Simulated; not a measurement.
## λ, α²F and ρ(T) of BaNiSn in the AlB2 type

The plan: relax BaNiSn in the AlB2 type, check its phonons, and, if the lattice is stable, compute its Eliashberg function and ρ(T).

Main program and level: unnamed code; DFT PBE, scalar-relativistic, plane waves, PAW; PAW set soft_1.

The structure was built from a prototype and need not be the compound's stable phase.

### Step 1. Starting point

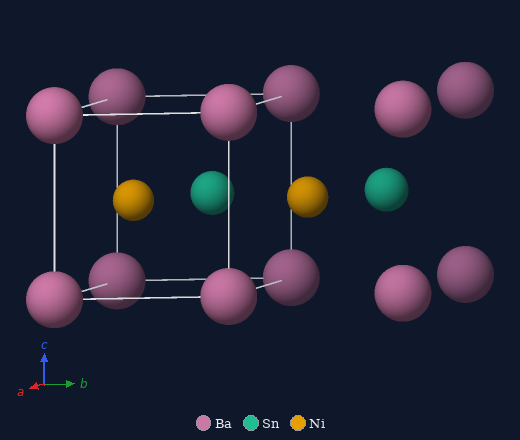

The cell as given, slightly off an axis (barium pink, tin teal, nickel orange). 1×2×1 cells are drawn. Some periodic images of atoms are drawn too.

### Step 2. Relaxing cell and atoms

Lattice constant and positions set the bands and the force constants, so the cell is relaxed first.

Input file input.yaml:

```yaml
crystal:
  lattice:
    - [4.80941, 0.0, 0.0]
    - [-2.4047, 4.16507, 0.0]
    - [0.0, 0.0, 5.04988]
  atoms:
    - { symbol: Ba, position: [0.0, 0.0, 0.0] }
    - { symbol: Sn, position: [0.33333333, 0.66666667, 0.5] }
    - { symbol: Ni, position: [0.66666667, 0.33333333, 0.5] }
kpoints:
  mp_grid: { grid: [9, 9, 6] }
hamiltonian:
  xc: pbe
  pseudopotentials: { kind: paw, paw: { folder: soft_1 } }
scf:
  occupations: { method: gaussian, width: 0.1 }
output:
  forces: true
  stress: true
  eigenvalues: true
relax:
  adjacent_minimum: "off"
  f_tol: 0.005
  max_steps: 80
  cell: { stress_tol: 0.05 }
```

The run is started by

```console
> dft run input.yaml --threads 4 --pin off --max-ram 12288MiB --backend cpu --events-out ev --progress --plain --runs-dir out
```

Numbers of over 12 decimals in the logs are rounded to 6 here.

Output:

```text
Engine: dft, x86_64-unknown-linux-gnu
Pseudopotentials: kind: paw
Pseudopotential: Ba, paw, valence charge 10, recommended cutoff 420 eV (normal), soft_1/Ba.paw
Pseudopotential: Sn, paw, valence charge 14, recommended cutoff 420 eV (normal), soft_1/Sn.paw
Pseudopotential: Ni, paw, valence charge 18, recommended cutoff 420 eV (normal), soft_1/Ni.paw
Functional definition: PBE
  parameter kappa = 0.804
  parameter beta = 0.066725
  exchange = pbe_x(kappa = kappa, mu = beta*pi^2/3)
  correlation = pbe_c(beta = beta)
Crystal: 3 atoms, lattice volume = 101.157 Å³
Basis set: ecut = 420 eV, 1961 PW (Γ), exchange–correlation on 72×72×72 points (8 copies of the dense FFT grid, shifted against one another)
Bands: 26, of which v1, the nominal top of the filled ones, is band 21 counted from 1 (20 counted from 0)
Symmetry: 12 space group operations
Space group: P-6m2 (ITA 187), of the structure as read, at distance tolerance 4.7e-5 Å
k-points: 48 of 486 (time reversal used)
Non-local potential: Ba, projectors of the file, l = 0: 3, l = 1: 2, l = 2: 2, l = 3: 2
Non-local potential: Sn, projectors of the file, l = 0: 2, l = 1: 2, l = 2: 2, l = 3: 1
Non-local potential: Ni, projectors of the file, l = 0: 3, l = 1: 2, l = 2: 3, l = 3: 1
PAW form: soft (Blöchl's): semilocal exchange-correlation on the pseudo side does not see the compensation charge
PAW one-centre angular grid: Ba, 194 points (default); XC on 64 Gauss nodes
PAW one-centre angular grid: Sn, 590 points (default); XC on 64 Gauss nodes
PAW one-centre angular grid: Ni, 590 points (default); XC on 64 Gauss nodes
Initial density: superposition of atomic densities (chi_scale 0.1, normalization cell, long waves kept (reshape's long-wave potential 0.00 eV rms))
Initial wavefunctions: pseudopotential atomic-orbital guess
Functional: x = pbe(κ = 0.804, μ = 0.219515), c = pbe(β = 0.066725)
SCF iter   1: F=—  HF=-17815.264283 eV  |F-HF|=—  |Δ(HF+E_count)|=         —  Δρ=6.25e-2  dr2=4.72e0  ethr=3.10e-3  ⟨swp⟩=9.3  Hψ=6972  notcnv=0
preconditioner: auto → Kerker (q_TF=auto, 2.356 Å⁻¹)  [metal: Δε(μ)=0.026 eV  Ē_g=11.632 eV  σ=0.100 eV  W_gap=0.14  n_scr=20 (ndim 8)  ℏωp=20.9 eV  f_vac=0.000  D(μ)=2.44/eV (n_scr^D=20)]
SCF iter   2: F=—  HF=-17814.675710 eV  |F-HF|=—  |Δ(HF+E_count)|=   5.89e-1  Δρ=1.99e-2  dr2=9.09e-1  ethr=3.10e-3  ⟨swp⟩=4.0  Hψ=2761  notcnv=0  defer=23
SCF iter   3: F=—  HF=-17814.439265 eV  |F-HF|=—  |Δ(HF+E_count)|=   2.36e-1  Δρ=8.05e-3  dr2=1.29e-1  ethr=2.17e-3  ⟨swp⟩=3.0  Hψ=1975  notcnv=0  defer=22
SCF iter   4: F=—  HF=-17814.407385 eV  |F-HF|=—  |Δ(HF+E_count)|=   3.19e-2  Δρ=6.23e-3  dr2=4.09e-2  ethr=3.08e-4  ⟨swp⟩=2.8  Hψ=2342  notcnv=0  defer=21
SCF iter   5: F=—  HF=-17814.406397 eV  |F-HF|=—  |Δ(HF+E_count)|=   9.88e-4  Δρ=1.89e-3  dr2=3.89e-3  ethr=9.75e-5  ⟨swp⟩=2.0  Hψ=1965  notcnv=0  defer=21
SCF iter   6: F=—  HF=-17814.405750 eV  |F-HF|=—  |Δ(HF+E_count)|=   6.48e-4  Δρ=1.36e-3  dr2=2.09e-3  ethr=9.27e-6  ⟨swp⟩=2.0  Hψ=1467  notcnv=0  defer=21
SCF iter   7: F=—  HF=-17814.405766 eV  |F-HF|=—  |Δ(HF+E_count)|=   1.60e-5  Δρ=6.76e-4  dr2=5.68e-4  ethr=4.97e-6  ⟨swp⟩=2.1  Hψ=1706  notcnv=0  defer=21
SCF iter   8: F=—  HF=-17814.405734 eV  |F-HF|=—  |Δ(HF+E_count)|=   3.13e-5  Δρ=9.72e-5  dr2=2.96e-5  ethr=1.35e-6  ⟨swp⟩=1.1  Hψ=1233  notcnv=0  defer=21
SCF iter   9: F=—  HF=-17814.405722 eV  |F-HF|=—  |Δ(HF+E_count)|=   1.20e-5  Δρ=6.00e-5  dr2=5.86e-6  ethr=7.05e-8  ⟨swp⟩=2.0  Hψ=1572  notcnv=0  defer=21
SCF iter  10: F=—  HF=-17814.405722 eV  |F-HF|=—  |Δ(HF+E_count)|=   8.44e-8  Δρ=3.09e-5  dr2=8.21e-7  ethr=1.40e-8  ⟨swp⟩=2.0  Hψ=1475  notcnv=0  defer=21
SCF iter  11: F=-17814.405722 eV  HF=-17814.405722 eV  |F-HF|=3.22e-8  |Δ(HF+E_count)|=   1.05e-7  Δρ=7.49e-6  dr2=7.82e-8  ethr=2.38e-10  ⟨swp⟩=8.0  Hψ=6904  notcnv=0
the search or the solves at the SCF's close seem to have found levels that the self-consistency loop had missed (the run counts 2). By its estimate they hold under 1e-12 electrons; where the run keeps them, the occupations were computed again with them
SCF 1 converged in 11 iterations: F = -17814.405722 eV  dr2 = 7.82e-8
  greatest PAW one-centre occupation: 1.001 electrons in one spin orbital (limit 2), on the Ni atom at site 2 (counted from 0), in its partial waves of l = 1
relax step   1: F+E_penalty+E_count = -17814.40572224 eV  Δ(F+E_penalty+E_count) = +0.000e0 eV  max|allowed force component| = 9.406e-17 eV/Å  Δτ_max = 0.0000 Å  P = -5.239 GPa  Ω = 101.157 Å³  (11 SCF iters, dr2 threshold 1.00e-7 eV, accepted)
Crystal: 3 atoms, lattice volume = 89.808 Å³
Basis set: ecut = 420 eV, 1751 PW (Γ), exchange–correlation on 72×72×72 points (8 copies of the dense FFT grid, shifted against one another)
Initial density: handed on by an earlier stage of this run
Initial wavefunctions: those handed on with the density
iter 1 solved again at ethr=1.68e-4 eV; its pass at ethr=3.10e-3 eV (dr2=7.07e-2 eV) is discarded
SCF iter   1: F=—  HF=-17814.702488 eV  |F-HF|=—  |Δ(HF+E_count)|=         —  Δρ=9.62e-3  dr2=7.16e-2  ethr=1.68e-4  ⟨swp⟩=1.0  Hψ=8448  notcnv=0
preconditioner: auto → Kerker (q_TF=auto, 2.404 Å⁻¹)  [metal: Δε(μ)=0.022 eV  Ē_g=12.458 eV  σ=0.100 eV  W_gap=0.12  n_scr=20 (ndim 8)  ℏωp=22.2 eV  f_vac=0.000  D(μ)=3.85/eV (n_scr^D=28)]
SCF iter   2: F=—  HF=-17814.694303 eV  |F-HF|=—  |Δ(HF+E_count)|=   8.19e-3  Δρ=3.18e-3  dr2=1.30e-2  ethr=1.68e-4  ⟨swp⟩=1.5  Hψ=1283  notcnv=0
SCF iter   3: F=—  HF=-17814.691948 eV  |F-HF|=—  |Δ(HF+E_count)|=   2.36e-3  Δρ=8.81e-4  dr2=1.54e-3  ethr=3.10e-5  ⟨swp⟩=2.1  Hψ=1556  notcnv=0
SCF iter   4: F=—  HF=-17814.691713 eV  |F-HF|=—  |Δ(HF+E_count)|=   2.35e-4  Δρ=5.08e-4  dr2=2.42e-4  ethr=3.67e-6  ⟨swp⟩=2.1  Hψ=1692  notcnv=0
SCF iter   5: F=—  HF=-17814.691732 eV  |F-HF|=—  |Δ(HF+E_count)|=   1.82e-5  Δρ=1.10e-4  dr2=1.41e-5  ethr=5.77e-7  ⟨swp⟩=2.4  Hψ=1756  notcnv=0
SCF iter   6: F=—  HF=-17814.691733 eV  |F-HF|=—  |Δ(HF+E_count)|=   1.25e-6  Δρ=4.89e-5  dr2=3.22e-6  ethr=3.36e-8  ⟨swp⟩=2.0  Hψ=1771  notcnv=0
SCF iter   7: F=—  HF=-17814.691734 eV  |F-HF|=—  |Δ(HF+E_count)|=   6.65e-7  Δρ=1.88e-5  dr2=5.36e-7  ethr=7.67e-9  ⟨swp⟩=2.0  Hψ=2001  notcnv=0
SCF iter   8: F=-17814.691733 eV  HF=-17814.691733 eV  |F-HF|=8.19e-8  |Δ(HF+E_count)|=   8.73e-8  Δρ=9.45e-6  dr2=1.30e-7  ethr=7.14e-10  ⟨swp⟩=6.9  Hψ=6140  notcnv=0
SCF 2 converged in 8 iterations: F = -17814.691733 eV  dr2 = 1.30e-7
[...]
preconditioner: auto → Kerker (q_TF=auto, 2.423 Å⁻¹)  [metal: Δε(μ)=0.041 eV  Ē_g=12.613 eV  σ=0.100 eV  W_gap=0.23  n_scr=20 (ndim 8)  ℏωp=22.7 eV  f_vac=0.000  D(μ)=3.86/eV (n_scr^D=28)]
SCF iter   2: F=—  HF=-17814.714992 eV  |F-HF|=—  |Δ(HF+E_count)|=   1.78e-3  Δρ=1.76e-3  dr2=3.37e-3  ethr=4.59e-5  ⟨swp⟩=1.0  Hψ=1248  notcnv=0
SCF iter   3: F=—  HF=-17814.714588 eV  |F-HF|=—  |Δ(HF+E_count)|=   4.04e-4  Δρ=4.69e-4  dr2=3.74e-4  ethr=8.03e-6  ⟨swp⟩=2.1  Hψ=1923  notcnv=0
SCF iter   4: F=—  HF=-17814.714569 eV  |F-HF|=—  |Δ(HF+E_count)|=   1.92e-5  Δρ=2.71e-4  dr2=6.83e-5  ethr=8.90e-7  ⟨swp⟩=2.0  Hψ=1816  notcnv=0
SCF iter   5: F=—  HF=-17814.714573 eV  |F-HF|=—  |Δ(HF+E_count)|=   4.48e-6  Δρ=5.75e-5  dr2=3.23e-6  ethr=1.63e-7  ⟨swp⟩=2.2  Hψ=1538  notcnv=0
SCF iter   6: F=—  HF=-17814.714574 eV  |F-HF|=—  |Δ(HF+E_count)|=   7.23e-7  Δρ=3.20e-5  dr2=7.41e-7  ethr=7.68e-9  ⟨swp⟩=2.5  Hψ=2251  notcnv=0
SCF iter   7: F=-17814.714574 eV  HF=-17814.714574 eV  |F-HF|=3.82e-8  |Δ(HF+E_count)|=   9.97e-8  Δρ=1.37e-5  dr2=1.51e-7  ethr=7.14e-10  ⟨swp⟩=7.0  Hψ=6729  notcnv=0
SCF 3 converged in 7 iterations: F = -17814.714574 eV  dr2 = 1.51e-7
relax step   3: F+E_penalty+E_count = -17814.71457361 eV  Δ(F+E_penalty+E_count) = -2.284e-2 eV  max|allowed force component| = 1.264e-16 eV/Å  Δτ_max = 0.0000 Å  P = +0.831 GPa  Ω = 85.571 Å³  energy of the carried Pulay correction = +1.831e-3 eV  (7 SCF iters, dr2 threshold 3.00e-7 eV, accepted)
[...]
relax step   4: F+E_penalty+E_count = -17814.71904815 eV  Δ(F+E_penalty+E_count) = -4.475e-3 eV  max|allowed force component| = 1.146e-16 eV/Å  Δτ_max = 0.0000 Å  P = +0.156 GPa  Ω = 86.851 Å³  energy of the carried Pulay correction = +1.672e-3 eV  (6 SCF iters, dr2 threshold 3.00e-7 eV, accepted)
[...]
relax step   5: F+E_penalty+E_count = -17814.72008865 eV  Δ(F+E_penalty+E_count) = -1.040e-3 eV  max|allowed force component| = 8.630e-17 eV/Å  Δτ_max = 0.0000 Å  P = +0.060 GPa  Ω = 87.362 Å³  energy of the carried Pulay correction = +1.616e-3 eV  (6 SCF iters, dr2 threshold 3.00e-7 eV, accepted)
[...]
relax step   6: F+E_penalty+E_count = -17814.72042097 eV  Δ(F+E_penalty+E_count) = -3.323e-4 eV  max|allowed force component| = 7.556e-17 eV/Å  Δτ_max = 0.0000 Å  P = +0.004 GPa  Ω = 87.353 Å³  energy of the carried Pulay correction = +1.615e-3 eV  (6 SCF iters, dr2 threshold 5.78e-8 eV, accepted)
Basis set: ecut = 420 eV, 1739 PW (Γ), exchange–correlation on 60×60×72 points (8 copies of the dense FFT grid, shifted against one another)
Initial wavefunctions: pseudopotential atomic-orbital guess (no wavefunctions were taken with the density)
iter 1 solved again at ethr=5.58e-6 eV; its pass at ethr=3.10e-3 eV (dr2=2.34e-3 eV) is discarded
SCF iter   1: F=—  HF=-17814.718517 eV  |F-HF|=—  |Δ(HF+E_count)|=         —  Δρ=2.00e-4  dr2=1.09e-5  ethr=5.58e-6  ⟨swp⟩=2.5  Hψ=8990  notcnv=0
eigensolver tolerance schedule: the retry pair's looser diagonalisation over-reported the residual by 214.62 of it (diagonalisation noise at 0.63 of the residual, at the tolerance the schedule requests for it); recorded, not acted on — ethr = c·dr2/N_el stays at c = 1.0e-1
preconditioner: auto → Kerker (q_TF=auto, 2.415 Å⁻¹)  [metal: Δε(μ)=0.023 eV  Ē_g=12.615 eV  σ=0.100 eV  W_gap=0.13  n_scr=20 (ndim 8)  ℏωp=22.5 eV  f_vac=0.000  D(μ)=3.84/eV (n_scr^D=28)]
SCF iter   2: F=—  HF=-17814.718524 eV  |F-HF|=—  |Δ(HF+E_count)|=   7.53e-6  Δρ=1.92e-4  dr2=1.70e-5  ethr=2.59e-8  ⟨swp⟩=2.1  Hψ=2277  notcnv=0
SCF iter   3: F=—  HF=-17814.718506 eV  |F-HF|=—  |Δ(HF+E_count)|=   1.89e-5  Δρ=5.93e-5  dr2=1.73e-6  ethr=2.59e-8  ⟨swp⟩=2.0  Hψ=1495  notcnv=0
SCF iter   4: F=—  HF=-17814.718509 eV  |F-HF|=—  |Δ(HF+E_count)|=   3.59e-6  Δρ=1.14e-5  dr2=7.36e-8  ethr=4.11e-9  ⟨swp⟩=2.0  Hψ=1467  notcnv=0
SCF iter   5: F=—  HF=-17814.718509 eV  |F-HF|=—  |Δ(HF+E_count)|=   4.92e-8  Δρ=5.27e-6  dr2=2.57e-8  ethr=1.75e-10  ⟨swp⟩=2.0  Hψ=2250  notcnv=0
SCF iter   6: F=—  HF=-17814.718509 eV  |F-HF|=—  |Δ(HF+E_count)|=  8.15e-10  Δρ=6.49e-7  dr2=3.06e-10  ethr=6.12e-11  ⟨swp⟩=1.1  Hψ=1256  notcnv=0
SCF iter   7: F=-17814.718509 eV  HF=-17814.718509 eV  |F-HF|=3.64e-12  |Δ(HF+E_count)|=  1.02e-10  Δρ=1.48e-7  dr2=2.73e-11  ethr=1.00e-12  ⟨swp⟩=5.2  Hψ=6795  notcnv=0
SCF 7 converged in 7 iterations: F = -17814.718509 eV  dr2 = 2.73e-11
relax step   7: F+E_penalty+E_count = -17814.71850924 eV  Δ(F+E_penalty+E_count) = +1.912e-3 eV  max|allowed force component| = 5.551e-17 eV/Å  Δτ_max = 0.0000 Å  P = +0.006 GPa  Ω = 87.353 Å³  stress off target by 1.98e-2 GPa  SCF on the basis re-selected at this cell (its energy is not comparable with the rows above)  (7 SCF iters)
basis re-selected at this cell: Δ(F+E_penalty+E_count) = +1.912e-3 eV, ΔP = +0.002 GPa vs the last step (what re-selecting the basis moved, of the pressure what is left beyond the Pulay correction that the steps carried, after the strain that the cell walked since its last selection, with what the two solves' SCF thresholds leave and, on support functions, any second-order correction that the steps lacked; it is no measure of the basis error at this ecutwfc). The dense FFT grid was sized anew with the basis: this SCF ran on 30×30×36 points, the steps before it on 36×36×36, so part of this shift can come from that change (see relax.cell in the input reference). [rest of the remark cut]
SCF converged after 7 iterations
Free energy (F): -17814.718509 eV
Harris-Foulkes:  -17814.718509 eV  (|F-HF|=3.64e-12)
Internal energy: -17814.699289 eV  (E = F + TS)
E sigma→0 (E₀):  -17814.708899 eV
Entropy (-TS):   -0.019220 eV (-6.407 meV/atom)
Fermi energy:    9.470276 eV
--- Per-component energies (eV) ---
  E_band       = -558.495408
  E_kinetic    = 668.099304
  E_local      = -6302.677722  (includes V_loc(G=0)·N_el)
  E_nonlocal   = 123.519569
  E_hartree    = 3139.483993
  E_xc         = -435.184298
  E_vxc        = -351.718571  (∫ρ·V_xc dr)
  E_paw        = -11226.966870  (= ΣΔE_a)
  E_vpaw       = -974.687172  (= ΣTr[D̂ρ^β])
  E_aug_tail   = 0.001237  (compensation charges beyond the density's cutoff)
  E_ewald      = -3780.974501
  E_smearing   = -0.019220  (= −TS)
  E_closure    = 0.000000  (closes the sum)
  Σ components = -17814.718509   (vs F -17814.718509, Δ=0.00e0)
--- Forces (eV/Å), atoms counted from 1 ---
  atom   1  Ba    -0.00000000    -0.00000000    -0.00000000
  atom   2  Sn     0.00000000    -0.00000000     0.00000000
  atom   3  Ni     0.00000000    -0.00000000     0.00000000
  max |Σ_I F_I| component: 5.55e-17 eV/Å
--- Stress (GPa, compression-positive) ---
       -0.001155      -0.000000      -0.000000
       -0.000000      -0.001155      -0.000000
       -0.000000      -0.000000       0.019783
  P = ⅓ Tr σ = 0.0058 GPa (0.058 kbar)
--- Band table (eV; the first three rows and the last of 48) ---
  k-point 0: bands = [... 17 lower, 8.3641, 8.3641, 9.3598, 10.3840, 10.6687, 10.6687, 12.3347, 13.7061, ... 1 higher]
  k-point 1: bands = [... 17 lower, 8.3570, 8.3570, 8.7917, 10.8217, 10.8217, 11.0322, 12.5300, 13.0994, ... 1 higher]
  k-point 2: bands = [... 17 lower, 8.3373, 8.3373, 8.5379, 11.2608, 11.2608, 11.9293, 12.5433, 12.5433, ... 1 higher]
  k-point 47: bands = [... 17 lower, 8.2699, 8.3796, 8.4515, 8.4536, 9.4781, 10.5055, 13.9369, 14.2077, ... 1 higher]
--- Relaxed structure (6 steps of the walk, 6 accepted, 1 SCFs on fresh bases) ---
  F+E_penalty+E_count = -17814.71850924 eV   max|allowed force component| = 5.551e-17 eV/Å   (the final SCF, on the basis selected at the relaxed cell)
  cell:  # Å, volume = 87.3529 Å³
    - [4.459729, -2.676862853637738e-6, 6.090726119273593e-18]
    - [-2.229862, 3.862240, -3.0453598935899095e-18]
    - [6.3952627418681994e-18, 0, 5.071424]
  atoms:
    - { symbol: Ba, position: [0, 0, 0] }
    - { symbol: Sn, position: [0.333333, 0.666667, 0.500000] }
    - { symbol: Ni, position: [0.666667, 0.333333, 0.500000] }
```

Elapsed: 29 s, on 4 threads of Intel Xeon at 2.80GHz (Skylake/Cascade Lake), shared host; peak memory 0.59 GiB; 1.8 min of CPU time.

This run has no spin polarisation, although Ni can carry a moment.

Step by step:

```tsv
step	energy less that of the first step (eV)	largest force component (eV/Å)	pressure (GPa)	volume (Å³)
1	0.0000	0.0000	-5.24	101.16
2	-0.2860	0.0000	-1.57	89.81
3	-0.3089	0.0000	0.83	85.57
4	-0.3133	0.0000	0.16	86.85
5	-0.3144	0.0000	0.06	87.36
6	-0.3147	0.0000	0.00	87.35
7*	-0.3128	0.0000	0.01	87.35
```

Relaxation steps marked * repeat the geometry before them on a plane-wave basis chosen anew for their cell, so energy and pressure can jump there.

The run keeps the 12 symmetry operations that it works with, so distortions that break them were not tested.

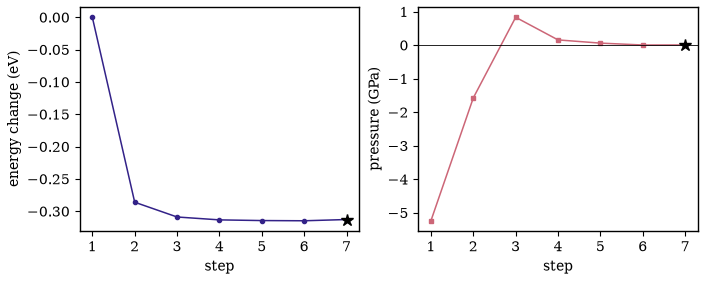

Energy and pressure along the relaxation. Stars mark steps on a basis chosen anew.

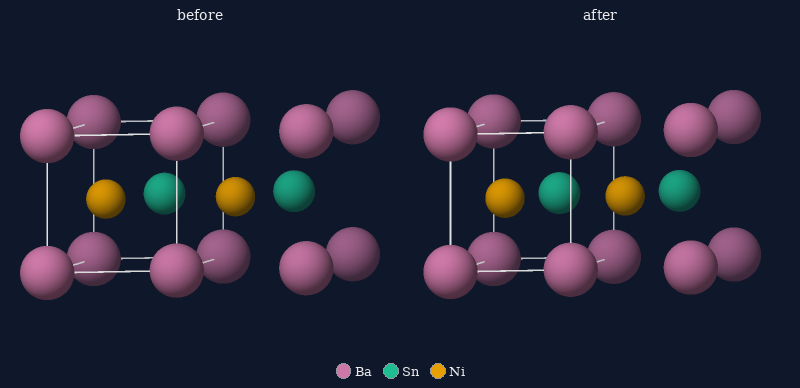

Before and after, at one scale.

```tsv
conventional cell, symmetrised	before	after	change
a (Å)	4.809	4.460	-7.3 %
b (Å)	4.809	4.460	-7.3 %
c (Å)	5.050	5.071	+0.4 %
volume (Å³/atom)	33.72	29.12	-13.6 %
```

The relaxed structure:

```
Ba Sn Ni
1.0
     4.45973    0.00000    0.00000
    -2.22986    3.86224    0.00000
     0.00000    0.00000    5.07142
Ba Sn Ni
1 1 1
Direct
  0.00000 0.00000 0.00000
  0.33333 0.66667 0.50000
  0.66667 0.33333 0.50000
```

This step gave:

```
pressure          : 0.005825 GPa
volume per atom   : 29.12 Å³/atom
metallic on mesh  : yes
gap on the k-mesh : 0 eV
```

The largest force is now zero by symmetry and the largest stress component 0.020 GPa.

### Step 3. Relaxing cell and atoms

The cell moved far, so the relaxation is started again from the new cell to confirm it.

input.yaml, the sections that differ from step 2:

```yaml
crystal:
  lattice:
    - [4.4597291288, -2.6769e-06, 0.0]
    - [-2.2298622462, 3.862240058, 0.0]
    - [0.0, 0.0, 5.0714237481]
  atoms:
    - { symbol: Ba, position: [0.0, 0.0, 0.0] }
    - { symbol: Sn, position: [0.3333333333, 0.6666666667, 0.5] }
    - { symbol: Ni, position: [0.6666666667, 0.3333333333, 0.5] }
# kpoints, hamiltonian, scf, output, relax: as in step 2
```

Output:

```text
[the first part of the log is left out]
  E_vxc        = -351.718573  (∫ρ·V_xc dr)
  E_paw        = -11226.966886  (= ΣΔE_a)
  E_vpaw       = -974.687175  (= ΣTr[D̂ρ^β])
  E_aug_tail   = 0.001237  (compensation charges beyond the density's cutoff)
  E_ewald      = -3780.974501
  E_smearing   = -0.019220  (= −TS)
  E_closure    = -0.000000  (closes the sum)
  Σ components = -17814.718509   (vs F -17814.718509, Δ=0.00e0)
[...]
--- Stress (GPa, compression-positive) ---
       -0.001149      -0.000000       0.000000
       -0.000000      -0.001149       0.000000
        0.000000       0.000000       0.019781
  P = ⅓ Tr σ = 0.0058 GPa (0.058 kbar)
--- Band table (eV; the first three rows and the last of 48) ---
[...]
--- Relaxed structure (1 steps of the walk, 1 accepted, 1 SCFs on fresh bases) ---
[...]
cell:  # Å, volume = 87.3529 Å³
    - [4.459729, -2.6768633942292598e-6, 0.0]
    - [-2.229862, 3.862240, 0.0]
    - [0.0, 0.0, 5.0714237481]
  atoms:
    - { symbol: Ba, position: [0.0, 0.0, 0.0] }
    - { symbol: Sn, position: [0.333333, 0.666667, 0.5] }
    - { symbol: Ni, position: [0.666667, 0.333333, 0.5] }
```

Elapsed: 7.1 s, on 4 threads; peak memory 0.54 GiB.

Little changed from the start: no atom moved by 0.005 Å and no cell edge by 0.1 %.

This step gave:

```yaml
pressure: 0.005827 GPa
```

The largest force is now zero by symmetry and the largest stress component 0.020 GPa.

[end of part 1 of 3]

[Logs are printed without paths, hosts, clocks, repeated set-up lines and the standing remarks that a program may print on its own settings, such as how far it seeks lower states.]

[Hosts, paths, dates, database ids (printed as entryN), source tags and the programs' standing remarks are cut or masked in the printed files.]
